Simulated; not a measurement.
## CH5GaS: one change and its effect

System: CH5GaS, SMILES [CH3][GaH][SH].
Method of run 1: RKS PBE0-D4/def2-TZVPP.

The geometry comes from this level: PBE0-D4/def2-TZVP. Text and figures count atoms from 1; the logs count them from 0 in places.

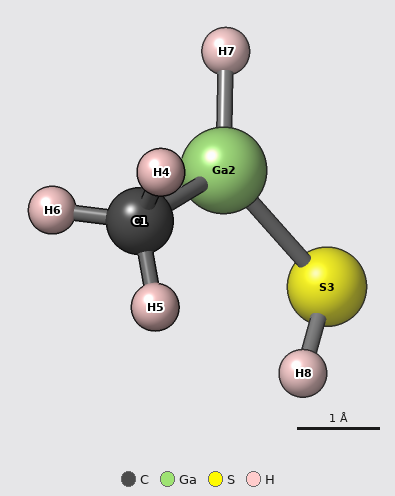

Figure 1. The structure (ball-and-stick view, seen at a tilt; atoms are numbered from 1 in the order of the input). Sticks mark near contacts.

**The input, run 1**
```yaml
crystal:
  periodic: [false, false, false]
  atoms:
    - {symbol: C, position_ang: [-0.822553, 0.630345, -0.510682]}
    - {symbol: Ga, position_ang: [0.973553, 0.037588, 0.003719]}
    - {symbol: S, position_ang: [1.217461, -1.725938, 1.309052]}
    - {symbol: H, position_ang: [-0.967201, 1.675385, -0.226068]}
    - {symbol: H, position_ang: [-1.600865, 0.027156, -0.042948]}
    - {symbol: H, position_ang: [-0.936332, 0.569333, -1.595989]}
    - {symbol: H, position_ang: [2.326347, 0.695612, -0.424363]}
    - {symbol: H, position_ang: [-0.098211, -1.966581, 1.431377]}
basis:
  gaussian: {orbitals: def2-TZVPP}
hamiltonian: {xc: pbe0, dispersion: d4}
output: {orbitals: {seedname: orbitals}}
```

Hardware: 2 CPU threads, shared host.

**Output (run 1)**
```
Functional definition: PBE0
  parameter a = 0.25
  parameter kappa = 0.804
  parameter beta = 0.06672455060314922
  exchange = (1 - a)*pbe_x(kappa = kappa, mu = beta*pi^2/3) + a*exact_x
  correlation = pbe_c(beta = beta)
1203 factors; their error is unknown
mean field evaluation 1: about -64315.0266 eV, gradient 5.6e1 eV
mean field evaluation 2: about -64311.3699 eV, gradient 6.7e1 eV
mean field evaluation 4: about -64321.5277 eV, gradient 3.0e0 eV
mean field evaluation 8: about -64321.5409 eV, gradient 3.9e-2 eV
mean field evaluation 16: about -64321.7329 eV, gradient 2.4e-5 eV
mean field -64321.73289374 eV, -2363.7800850084 hartree, gradient 2.4e-5 eV, S^2 0.000000; 0 other end points of the search recorded, 0 dependent functions left out
reference -64321.73292292 eV, -2363.7800860808 hartree; 29, 29 occupied and 162, 162 virtual orbitals, 1203 factors
Total energy: -64321.86094992 eV, -2363.7847909862 hartree
```

The input of run 2 differs as follows (lines with − go, lines with + come):
```diff
-  gaussian: {orbitals: def2-TZVPP}
+  gaussian: {orbitals: def2-SVP}
```

How does run 2 compare with run 1?

The total energy of run 2 is 270.7 kcal/mol higher, which measures the change of settings and not a stability. The HOMO goes from −7.52 to −7.41 eV. The LUMO goes from −1.06 to −0.95 eV. The basis functions go from 191 to 89.

**Output (run 2)**
```
Functional definition: PBE0
  parameter a = 0.25
  parameter kappa = 0.804
  parameter beta = 0.06672455060314922
  exchange = (1 - a)*pbe_x(kappa = kappa, mu = beta*pi^2/3) + a*exact_x
  correlation = pbe_c(beta = beta)
890 factors; integrals over basis functions are off by at most 1.2e-3 eV
mean field evaluation 1: about -64304.8498 eV, gradient 4.7e1 eV
mean field evaluation 2: about -64302.3343 eV, gradient 5.6e1 eV
mean field evaluation 4: about -64309.9336 eV, gradient 1.6e0 eV
mean field evaluation 8: about -64309.9931 eV, gradient 9.2e-2 eV
mean field evaluation 16: about -64309.9932 eV, gradient 6.9e-5 eV
mean field -64309.99315175 eV, -2363.3486574478 hartree, gradient 6.9e-5 eV, S^2 0.000000; 0 other end points of the search recorded, 0 dependent functions left out
reference -64309.99317890 eV, -2363.3486584456 hartree; 29, 29 occupied and 60, 60 virtual orbitals, 890 factors
Total energy: -64310.12120590 eV, -2363.3533633510 hartree
```

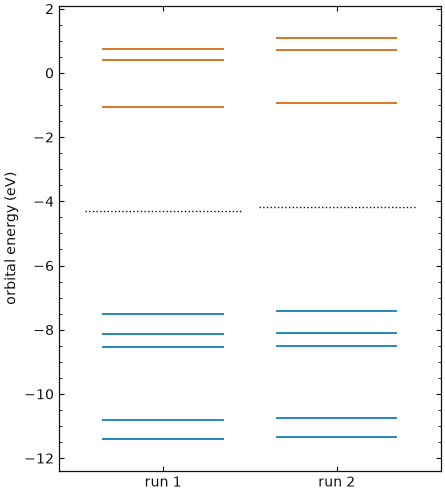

Figure 2. The five highest filled and three lowest empty orbital energies of the two runs; the dotted lines part filled from empty levels. The HOMO–LUMO gap is 6.46 eV in run 1 and 6.46 eV in run 2.

**The two runs side by side**

| quantity | run 1 | run 2 |
| --- | --- | --- |
| outcome | converged | converged |
| total energy (hartree) | −2363.784791 | −2363.353363 |
| HOMO (eV) | −7.52 | −7.41 |
| LUMO (eV) | −1.06 | −0.95 |
| basis functions | 191 | 89 |
| wall time (shared host) | 3.9 s | 2.1 s |
